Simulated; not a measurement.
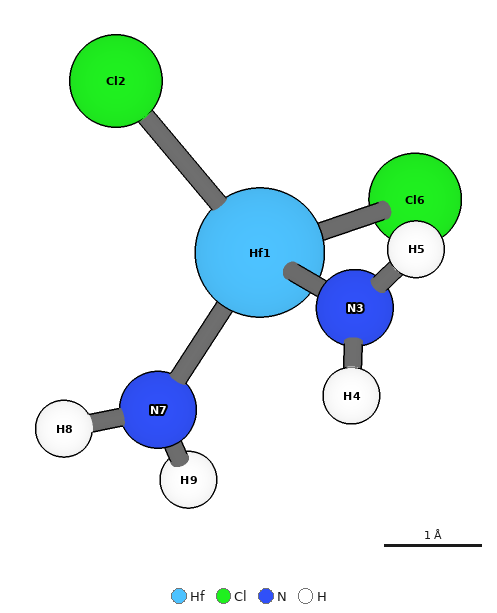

Fig. 1: The starting structure (ball-and-stick view, seen at a tilt; atoms are numbered from 1 in the order of the input). Sticks mark near contacts.

**Molecular dynamics, with input and output: HfN$_{2}$H$_{4}$Cl$_{2}$ (part 1 of 2)**

- system: HfN$_{2}$H$_{4}$Cl$_{2}$
- method: RKS r2SCAN/def2-SVP

It belongs to a series of runs on one base structure; here: dynamics from the start. Figures and captions count atoms from 1; the log counts them from 0 in places.

**Input file**
```yaml
crystal:
  periodic: [false, false, false]
  atoms:
    - { symbol: Hf, position_ang: [-0.029579, 0.029856, -0.020926] }
    - { symbol: Cl, position_ang: [-0.04117, 0.06381, 2.355923] }
    - { symbol: "N", position_ang: [1.883323, -0.067108, -0.658026] }
    - { symbol: H, position_ang: [2.328835, -0.81432, -1.187755] }
    - { symbol: H, position_ang: [2.579661, 0.659591, -0.484603] }
    - { symbol: Cl, position_ang: [-1.069458, 1.910082, -1.038524] }
    - { symbol: "N", position_ang: [-0.876661, -1.67233, -0.683619] }
    - { symbol: H, position_ang: [-0.965261, -2.539441, -0.15228] }
    - { symbol: H, position_ang: [-1.367291, -1.78954, -1.57109] }
basis:
  gaussian: { orbitals: def2-SVP }
hamiltonian:
  xc: r2scan
md:
  timestep: 1.0
  n_steps: 150
  ensemble: nvt_langevin
  temperature: 300.0
  initial_velocities: maxwell_boltzmann
  seed: 264820
  friction: 0.01
  masses: [{ species: H, mass: 2.014 }]
```

Machine: 4 threads of Arm Neoverse V1, 24 GiB of memory available, shared host.

Run as:
```bash
dft run input.yaml --threads 4 --pin off --max-ram 5120MiB --backend cpu --events-out ev --progress --plain --runs-dir out
```

**Output**
```
Engine: dft, aarch64-unknown-linux-gnu
Functional definition: r2SCAN
  parameter k0 = 0.174
  parameter k1 = 0.065
  parameter a1 = 4.9479
  exchange = r2scan_x(k0 = k0, k1 = k1, a1 = a1)
  correlation = r2scan_c
1280 factors; their error is unknown
mean field evaluation 1: about -29376.7548 eV, gradient 8.5e1 eV
mean field evaluation 2: about -29275.3752 eV, gradient 2.0e2 eV
mean field evaluation 4: about -29390.7849 eV, gradient 1.6e1 eV
mean field evaluation 8: about -29391.5006 eV, gradient 1.2e-1 eV
mean field evaluation 16: about -29391.4015 eV, gradient 1.4e-3 eV
mean field -29391.40148685 eV, -1080.1140824343 hartree, gradient 1.6e-5 eV, S^2 0.000000; 0 other end points of the search recorded, 0 dependent functions left out
the calculation of the forces begins
reference -29391.40151694 eV, -1080.1140835402 hartree; 32, 32 occupied and 84, 84 virtual orbitals, 1280 factors
md step     0: t =     0.00 fs  T =   266.7 K  F+E_penalty+E_count = -29391.40148685 eV  E_kin = 0.310224 eV  (31 SCF iters)
these checks for a lower state are left out or cut short: starts, cluster_reference, orbital_swaps, neighbouring_geometries, increment
1280 factors; their error is unknown
mean field -29391.39502162 eV, -1080.1138448413 hartree, gradient 1.3e-5 eV, S^2 0.000000; 0 other end points of the search recorded, 0 dependent functions left out
the calculation of the forces begins
reference -29391.39505171 eV, -1080.1138459471 hartree; 32, 32 occupied and 84, 84 virtual orbitals, 1280 factors
md step     1: t =     1.00 fs  T =   254.0 K  F+E_penalty+E_count = -29391.39502162 eV  E_kin = 0.295539 eV  (32 SCF iters)
[... from here on the SCF iterations and repeated set-up lines of each step are left out, up to the last step ...]
md step     2: t =     2.00 fs  T =   260.5 K  F+E_penalty+E_count = -29391.37793370 eV  E_kin = 0.303084 eV  (32 SCF iters)
md step     3: t =     3.00 fs  T =   215.3 K  F+E_penalty+E_count = -29391.35732254 eV  E_kin = 0.250441 eV  (33 SCF iters)
md step     4: t =     4.00 fs  T =   210.4 K  F+E_penalty+E_count = -29391.34599675 eV  E_kin = 0.244804 eV  (32 SCF iters)
md step     5: t =     5.00 fs  T =   215.9 K  F+E_penalty+E_count = -29391.34111000 eV  E_kin = 0.251117 eV  (31 SCF iters)
md step     6: t =     6.00 fs  T =   211.9 K  F+E_penalty+E_count = -29391.32833401 eV  E_kin = 0.246507 eV  (32 SCF iters)
md step     7: t =     7.00 fs  T =   187.9 K  F+E_penalty+E_count = -29391.30426371 eV  E_kin = 0.218588 eV  (32 SCF iters)
md step     8: t =     8.00 fs  T =   174.5 K  F+E_penalty+E_count = -29391.27642263 eV  E_kin = 0.202995 eV  (32 SCF iters)
md step     9: t =     9.00 fs  T =   155.0 K  F+E_penalty+E_count = -29391.25288242 eV  E_kin = 0.180330 eV  (32 SCF iters)
md step    10: t =    10.00 fs  T =   133.3 K  F+E_penalty+E_count = -29391.24023882 eV  E_kin = 0.155080 eV  (32 SCF iters)
md step    11: t =    11.00 fs  T =   146.8 K  F+E_penalty+E_count = -29391.23782005 eV  E_kin = 0.170774 eV  (32 SCF iters)
md step    12: t =    12.00 fs  T =   146.6 K  F+E_penalty+E_count = -29391.23722316 eV  E_kin = 0.170495 eV  (31 SCF iters)
md step    13: t =    13.00 fs  T =   150.4 K  F+E_penalty+E_count = -29391.23392967 eV  E_kin = 0.174918 eV  (32 SCF iters)
md step    14: t =    14.00 fs  T =   145.0 K  F+E_penalty+E_count = -29391.22691863 eV  E_kin = 0.168738 eV  (32 SCF iters)
md step    15: t =    15.00 fs  T =   148.8 K  F+E_penalty+E_count = -29391.21639164 eV  E_kin = 0.173126 eV  (32 SCF iters)
md step    16: t =    16.00 fs  T =   146.1 K  F+E_penalty+E_count = -29391.20869046 eV  E_kin = 0.169937 eV  (32 SCF iters)
md step    17: t =    17.00 fs  T =   139.7 K  F+E_penalty+E_count = -29391.21075911 eV  E_kin = 0.162507 eV  (32 SCF iters)
md step    18: t =    18.00 fs  T =   153.7 K  F+E_penalty+E_count = -29391.22335510 eV  E_kin = 0.178777 eV  (32 SCF iters)
md step    19: t =    19.00 fs  T =   187.8 K  F+E_penalty+E_count = -29391.23486949 eV  E_kin = 0.218488 eV  (52 SCF iters)
md step    20: t =    20.00 fs  T =   193.5 K  F+E_penalty+E_count = -29391.23378842 eV  E_kin = 0.225123 eV  (32 SCF iters)
md step    21: t =    21.00 fs  T =   188.6 K  F+E_penalty+E_count = -29391.22768878 eV  E_kin = 0.219400 eV  (32 SCF iters)
md step    22: t =    22.00 fs  T =   194.9 K  F+E_penalty+E_count = -29391.22867688 eV  E_kin = 0.226723 eV  (32 SCF iters)
md step    23: t =    23.00 fs  T =   229.7 K  F+E_penalty+E_count = -29391.24148020 eV  E_kin = 0.267253 eV  (32 SCF iters)
md step    24: t =    24.00 fs  T =   254.4 K  F+E_penalty+E_count = -29391.26236033 eV  E_kin = 0.295974 eV  (32 SCF iters)
md step    25: t =    25.00 fs  T =   287.7 K  F+E_penalty+E_count = -29391.28671437 eV  E_kin = 0.334679 eV  (33 SCF iters)
md step    26: t =    26.00 fs  T =   297.0 K  F+E_penalty+E_count = -29391.30249901 eV  E_kin = 0.345554 eV  (32 SCF iters)
md step    27: t =    27.00 fs  T =   281.6 K  F+E_penalty+E_count = -29391.29974017 eV  E_kin = 0.327642 eV  (32 SCF iters)
md step    28: t =    28.00 fs  T =   276.8 K  F+E_penalty+E_count = -29391.28250304 eV  E_kin = 0.321968 eV  (32 SCF iters)
md step    29: t =    29.00 fs  T =   255.0 K  F+E_penalty+E_count = -29391.26556651 eV  E_kin = 0.296649 eV  (32 SCF iters)
md step    30: t =    30.00 fs  T =   265.7 K  F+E_penalty+E_count = -29391.25991646 eV  E_kin = 0.309062 eV  (32 SCF iters)
md step    31: t =    31.00 fs  T =   270.9 K  F+E_penalty+E_count = -29391.25716090 eV  E_kin = 0.315100 eV  (32 SCF iters)
md step    32: t =    32.00 fs  T =   247.9 K  F+E_penalty+E_count = -29391.24181389 eV  E_kin = 0.288430 eV  (32 SCF iters)
md step    33: t =    33.00 fs  T =   225.5 K  F+E_penalty+E_count = -29391.21499105 eV  E_kin = 0.262380 eV  (32 SCF iters)
md step    34: t =    34.00 fs  T =   200.8 K  F+E_penalty+E_count = -29391.19128141 eV  E_kin = 0.233543 eV  (33 SCF iters)
md step    35: t =    35.00 fs  T =   202.1 K  F+E_penalty+E_count = -29391.18291472 eV  E_kin = 0.235168 eV  (32 SCF iters)
md step    36: t =    36.00 fs  T =   188.5 K  F+E_penalty+E_count = -29391.18544366 eV  E_kin = 0.219348 eV  (32 SCF iters)
md step    37: t =    37.00 fs  T =   197.3 K  F+E_penalty+E_count = -29391.19141609 eV  E_kin = 0.229527 eV  (32 SCF iters)
md step    38: t =    38.00 fs  T =   204.1 K  F+E_penalty+E_count = -29391.19203686 eV  E_kin = 0.237385 eV  (32 SCF iters)
md step    39: t =    39.00 fs  T =   205.0 K  F+E_penalty+E_count = -29391.18245438 eV  E_kin = 0.238445 eV  (32 SCF iters)
md step    40: t =    40.00 fs  T =   216.8 K  F+E_penalty+E_count = -29391.17408085 eV  E_kin = 0.252206 eV  (32 SCF iters)
md step    41: t =    41.00 fs  T =   213.7 K  F+E_penalty+E_count = -29391.17830856 eV  E_kin = 0.248563 eV  (32 SCF iters)
md step    42: t =    42.00 fs  T =   225.0 K  F+E_penalty+E_count = -29391.18791922 eV  E_kin = 0.261732 eV  (32 SCF iters)
md step    43: t =    43.00 fs  T =   230.9 K  F+E_penalty+E_count = -29391.18913210 eV  E_kin = 0.268644 eV  (32 SCF iters)
md step    44: t =    44.00 fs  T =   219.1 K  F+E_penalty+E_count = -29391.18366609 eV  E_kin = 0.254939 eV  (31 SCF iters)
md step    45: t =    45.00 fs  T =   216.0 K  F+E_penalty+E_count = -29391.18253917 eV  E_kin = 0.251252 eV  (32 SCF iters)
md step    46: t =    46.00 fs  T =   234.9 K  F+E_penalty+E_count = -29391.19337156 eV  E_kin = 0.273281 eV  (33 SCF iters)
md step    47: t =    47.00 fs  T =   250.8 K  F+E_penalty+E_count = -29391.21555358 eV  E_kin = 0.291710 eV  (32 SCF iters)
md step    48: t =    48.00 fs  T =   262.8 K  F+E_penalty+E_count = -29391.23744934 eV  E_kin = 0.305749 eV  (32 SCF iters)
md step    49: t =    49.00 fs  T =   281.5 K  F+E_penalty+E_count = -29391.25052205 eV  E_kin = 0.327474 eV  (32 SCF iters)
md step    50: t =    50.00 fs  T =   288.7 K  F+E_penalty+E_count = -29391.25709592 eV  E_kin = 0.335831 eV  (32 SCF iters)
md step    51: t =    51.00 fs  T =   283.8 K  F+E_penalty+E_count = -29391.26441697 eV  E_kin = 0.330132 eV  (32 SCF iters)
md step    52: t =    52.00 fs  T =   307.8 K  F+E_penalty+E_count = -29391.27577861 eV  E_kin = 0.358089 eV  (51 SCF iters)
md step    53: t =    53.00 fs  T =   358.5 K  F+E_penalty+E_count = -29391.28565413 eV  E_kin = 0.417055 eV  (32 SCF iters)
md step    54: t =    54.00 fs  T =   354.4 K  F+E_penalty+E_count = -29391.28772846 eV  E_kin = 0.412283 eV  (31 SCF iters)
md step    55: t =    55.00 fs  T =   354.4 K  F+E_penalty+E_count = -29391.28337112 eV  E_kin = 0.412338 eV  (32 SCF iters)
md step    56: t =    56.00 fs  T =   345.3 K  F+E_penalty+E_count = -29391.27149225 eV  E_kin = 0.401702 eV  (33 SCF iters)
md step    57: t =    57.00 fs  T =   319.8 K  F+E_penalty+E_count = -29391.24856076 eV  E_kin = 0.372026 eV  (33 SCF iters)
md step    58: t =    58.00 fs  T =   290.6 K  F+E_penalty+E_count = -29391.21711611 eV  E_kin = 0.338103 eV  (32 SCF iters)
md step    59: t =    59.00 fs  T =   224.7 K  F+E_penalty+E_count = -29391.18414697 eV  E_kin = 0.261392 eV  (32 SCF iters)
md step    60: t =    60.00 fs  T =   227.2 K  F+E_penalty+E_count = -29391.15505676 eV  E_kin = 0.264300 eV  (33 SCF iters)
md step    61: t =    61.00 fs  T =   231.2 K  F+E_penalty+E_count = -29391.13804957 eV  E_kin = 0.268987 eV  (31 SCF iters)
md step    62: t =    62.00 fs  T =   227.7 K  F+E_penalty+E_count = -29391.13647535 eV  E_kin = 0.264843 eV  (32 SCF iters)
md step    63: t =    63.00 fs  T =   227.2 K  F+E_penalty+E_count = -29391.14455256 eV  E_kin = 0.264301 eV  (33 SCF iters)
md step    64: t =    64.00 fs  T =   234.9 K  F+E_penalty+E_count = -29391.15593391 eV  E_kin = 0.273303 eV  (32 SCF iters)
md step    65: t =    65.00 fs  T =   260.4 K  F+E_penalty+E_count = -29391.16737168 eV  E_kin = 0.302945 eV  (32 SCF iters)
md step    66: t =    66.00 fs  T =   251.6 K  F+E_penalty+E_count = -29391.18010103 eV  E_kin = 0.292711 eV  (33 SCF iters)
md step    67: t =    67.00 fs  T =   275.2 K  F+E_penalty+E_count = -29391.19292674 eV  E_kin = 0.320185 eV  (32 SCF iters)
md step    68: t =    68.00 fs  T =   298.1 K  F+E_penalty+E_count = -29391.20709984 eV  E_kin = 0.346755 eV  (32 SCF iters)
md step    69: t =    69.00 fs  T =   315.0 K  F+E_penalty+E_count = -29391.22013092 eV  E_kin = 0.366397 eV  (32 SCF iters)
md step    70: t =    70.00 fs  T =   306.4 K  F+E_penalty+E_count = -29391.22132269 eV  E_kin = 0.356500 eV  (32 SCF iters)
md step    71: t =    71.00 fs  T =   272.7 K  F+E_penalty+E_count = -29391.20651070 eV  E_kin = 0.317245 eV  (31 SCF iters)
md step    72: t =    72.00 fs  T =   234.5 K  F+E_penalty+E_count = -29391.18516298 eV  E_kin = 0.272765 eV  (32 SCF iters)
md step    73: t =    73.00 fs  T =   244.3 K  F+E_penalty+E_count = -29391.17752152 eV  E_kin = 0.284202 eV  (31 SCF iters)
md step    74: t =    74.00 fs  T =   254.8 K  F+E_penalty+E_count = -29391.18833762 eV  E_kin = 0.296419 eV  (31 SCF iters)
md step    75: t =    75.00 fs  T =   268.6 K  F+E_penalty+E_count = -29391.20476747 eV  E_kin = 0.312495 eV  (31 SCF iters)
md step    76: t =    76.00 fs  T =   284.6 K  F+E_penalty+E_count = -29391.21977543 eV  E_kin = 0.331114 eV  (32 SCF iters)
md step    77: t =    77.00 fs  T =   294.0 K  F+E_penalty+E_count = -29391.22989693 eV  E_kin = 0.341993 eV  (32 SCF iters)
md step    78: t =    78.00 fs  T =   293.9 K  F+E_penalty+E_count = -29391.23449486 eV  E_kin = 0.341886 eV  (32 SCF iters)
md step    79: t =    79.00 fs  T =   315.3 K  F+E_penalty+E_count = -29391.23938221 eV  E_kin = 0.366747 eV  (33 SCF iters)
md step    80: t =    80.00 fs  T =   300.3 K  F+E_penalty+E_count = -29391.25085298 eV  E_kin = 0.349323 eV  (32 SCF iters)
md step    81: t =    81.00 fs  T =   328.5 K  F+E_penalty+E_count = -29391.26082564 eV  E_kin = 0.382129 eV  (32 SCF iters)
md step    82: t =    82.00 fs  T =   310.6 K  F+E_penalty+E_count = -29391.25618239 eV  E_kin = 0.361389 eV  (32 SCF iters)
md step    83: t =    83.00 fs  T =   274.5 K  F+E_penalty+E_count = -29391.23373365 eV  E_kin = 0.319294 eV  (33 SCF iters)
md step    84: t =    84.00 fs  T =   274.8 K  F+E_penalty+E_count = -29391.20175381 eV  E_kin = 0.319692 eV  (51 SCF iters)
md step    85: t =    85.00 fs  T =   261.9 K  F+E_penalty+E_count = -29391.17465559 eV  E_kin = 0.304673 eV  (31 SCF iters)
md step    86: t =    86.00 fs  T =   253.2 K  F+E_penalty+E_count = -29391.15748592 eV  E_kin = 0.294515 eV  (31 SCF iters)
md step    87: t =    87.00 fs  T =   237.3 K  F+E_penalty+E_count = -29391.13792128 eV  E_kin = 0.276080 eV  (31 SCF iters)
md step    88: t =    88.00 fs  T =   218.5 K  F+E_penalty+E_count = -29391.10398743 eV  E_kin = 0.254142 eV  (31 SCF iters)
md step    89: t =    89.00 fs  T =   194.4 K  F+E_penalty+E_count = -29391.06355483 eV  E_kin = 0.226132 eV  (31 SCF iters)
md step    90: t =    90.00 fs  T =   187.4 K  F+E_penalty+E_count = -29391.03156107 eV  E_kin = 0.217956 eV  (31 SCF iters)
md step    91: t =    91.00 fs  T =   187.2 K  F+E_penalty+E_count = -29391.01973322 eV  E_kin = 0.217741 eV  (32 SCF iters)
md step    92: t =    92.00 fs  T =   193.5 K  F+E_penalty+E_count = -29391.02859392 eV  E_kin = 0.225112 eV  (32 SCF iters)
md step    93: t =    93.00 fs  T =   227.5 K  F+E_penalty+E_count = -29391.04824109 eV  E_kin = 0.264636 eV  (32 SCF iters)
md step    94: t =    94.00 fs  T =   244.7 K  F+E_penalty+E_count = -29391.05929696 eV  E_kin = 0.284709 eV  (32 SCF iters)
md step    95: t =    95.00 fs  T =   244.4 K  F+E_penalty+E_count = -29391.05467245 eV  E_kin = 0.284338 eV  (32 SCF iters)
md step    96: t =    96.00 fs  T =   270.4 K  F+E_penalty+E_count = -29391.04596511 eV  E_kin = 0.314561 eV  (32 SCF iters)
md step    97: t =    97.00 fs  T =   280.1 K  F+E_penalty+E_count = -29391.05436065 eV  E_kin = 0.325893 eV  (32 SCF iters)
md step    98: t =    98.00 fs  T =   327.6 K  F+E_penalty+E_count = -29391.09103547 eV  E_kin = 0.381132 eV  (31 SCF iters)
md step    99: t =    99.00 fs  T =   380.0 K  F+E_penalty+E_count = -29391.13634598 eV  E_kin = 0.442098 eV  (32 SCF iters)
md step   100: t =   100.00 fs  T =   390.3 K  F+E_penalty+E_count = -29391.16053950 eV  E_kin = 0.454053 eV  (32 SCF iters)
md step   101: t =   101.00 fs  T =   391.8 K  F+E_penalty+E_count = -29391.15612099 eV  E_kin = 0.455845 eV  (32 SCF iters)
md step   102: t =   102.00 fs  T =   370.6 K  F+E_penalty+E_count = -29391.13102979 eV  E_kin = 0.431171 eV  (32 SCF iters)
md step   103: t =   103.00 fs  T =   352.9 K  F+E_penalty+E_count = -29391.10498108 eV  E_kin = 0.410566 eV  (31 SCF iters)
md step   104: t =   104.00 fs  T =   335.6 K  F+E_penalty+E_count = -29391.09549692 eV  E_kin = 0.390407 eV  (32 SCF iters)
md step   105: t =   105.00 fs  T =   371.9 K  F+E_penalty+E_count = -29391.10741686 eV  E_kin = 0.432670 eV  (32 SCF iters)
md step   106: t =   106.00 fs  T =   386.5 K  F+E_penalty+E_count = -29391.12674734 eV  E_kin = 0.449581 eV  (33 SCF iters)
md step   107: t =   107.00 fs  T =   373.1 K  F+E_penalty+E_count = -29391.12852990 eV  E_kin = 0.434056 eV  (32 SCF iters)
md step   108: t =   108.00 fs  T =   378.7 K  F+E_penalty+E_count = -29391.10858679 eV  E_kin = 0.440549 eV  (33 SCF iters)
md step   109: t =   109.00 fs  T =   333.1 K  F+E_penalty+E_count = -29391.07614104 eV  E_kin = 0.387562 eV  (32 SCF iters)
md step   110: t =   110.00 fs  T =   310.7 K  F+E_penalty+E_count = -29391.05444799 eV  E_kin = 0.361451 eV  (32 SCF iters)
md step   111: t =   111.00 fs  T =   288.4 K  F+E_penalty+E_count = -29391.05564133 eV  E_kin = 0.335515 eV  (32 SCF iters)
md step   112: t =   112.00 fs  T =   302.2 K  F+E_penalty+E_count = -29391.07383203 eV  E_kin = 0.351590 eV  (32 SCF iters)
md step   113: t =   113.00 fs  T =   309.1 K  F+E_penalty+E_count = -29391.08260160 eV  E_kin = 0.359602 eV  (32 SCF iters)
md step   114: t =   114.00 fs  T =   306.3 K  F+E_penalty+E_count = -29391.06691978 eV  E_kin = 0.356370 eV  (32 SCF iters)
md step   115: t =   115.00 fs  T =   279.8 K  F+E_penalty+E_count = -29391.03470606 eV  E_kin = 0.325551 eV  (33 SCF iters)
md step   116: t =   116.00 fs  T =   244.8 K  F+E_penalty+E_count = -29391.00375105 eV  E_kin = 0.284821 eV  (32 SCF iters)
md step   117: t =   117.00 fs  T =   243.5 K  F+E_penalty+E_count = -29390.99217701 eV  E_kin = 0.283236 eV  (53 SCF iters)
md step   118: t =   118.00 fs  T =   257.3 K  F+E_penalty+E_count = -29391.00333928 eV  E_kin = 0.299295 eV  (33 SCF iters)
md step   119: t =   119.00 fs  T =   276.5 K  F+E_penalty+E_count = -29391.02383475 eV  E_kin = 0.321647 eV  (32 SCF iters)
md step   120: t =   120.00 fs  T =   278.4 K  F+E_penalty+E_count = -29391.03569552 eV  E_kin = 0.323861 eV  (32 SCF iters)
md step   121: t =   121.00 fs  T =   254.1 K  F+E_penalty+E_count = -29391.02856965 eV  E_kin = 0.295596 eV  (31 SCF iters)
md step   122: t =   122.00 fs  T =   251.1 K  F+E_penalty+E_count = -29391.01751694 eV  E_kin = 0.292078 eV  (32 SCF iters)
md step   123: t =   123.00 fs  T =   264.6 K  F+E_penalty+E_count = -29391.02688541 eV  E_kin = 0.307816 eV  (33 SCF iters)
```

Run time: the r2SCAN/def2-SVP dynamics run behind this (9 atoms in its input) took 7.8 min (wall time) on 4 threads of Arm Neoverse V1. The machine was shared with other jobs. The program was a development build.
